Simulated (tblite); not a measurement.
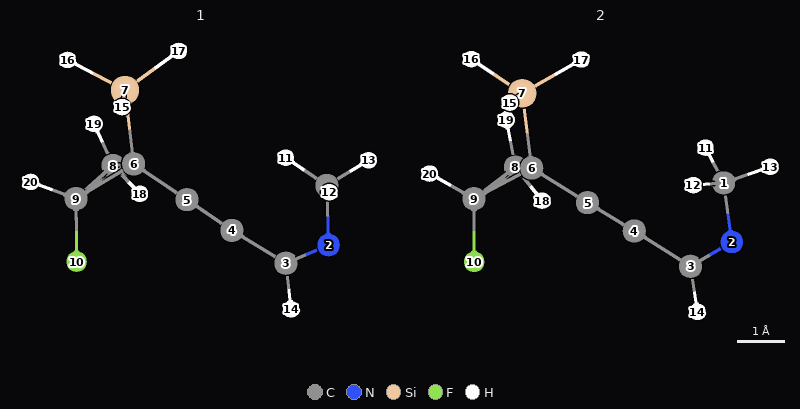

Two geometries of C₇H₁₀FNSi, drawn at one scale. One is the start of a relaxation, the other its converged end. A ball-and-stick model, seen at a tilt.

Theory: GFN2-xTB geometry optimisation, gas phase in tblite 0.8.0. 

Question: Which of the two is the end point?

Answer: Structure 1 is the relaxed one. The largest move after the best rigid fit is that of H12, 0.86 Å. Largest moves by element: H 0.86 Å, C 0.17 Å, N 0.17 Å, Si 0.10 Å, F 0.06 Å. Among the contacts that change: C3–C4 1.455 → 1.417 Å, C8–H18 1.116 → 1.080 Å, C8–C9 1.514 → 1.484 Å, C6–C9 1.481 → 1.509 Å. Among the angles between lasting bonds that change: F10–C9–H20 119.7° → 109.8°, N2–C3–C4 118.1° → 127.6°, C6–C8–H19 111.5° → 118.7°. Among other motions, torsion angles change about C1–N2 by about 45°. Over 108 geometry steps the energy falls by 0.495 eV.

Timing: the GFN2-xTB geometry optimisation behind this (20 atoms in its input) needed 1.7 s of wall time on one thread of Arm Neoverse N1, with a peak memory of 0.18 GiB. The host was shared with other jobs.
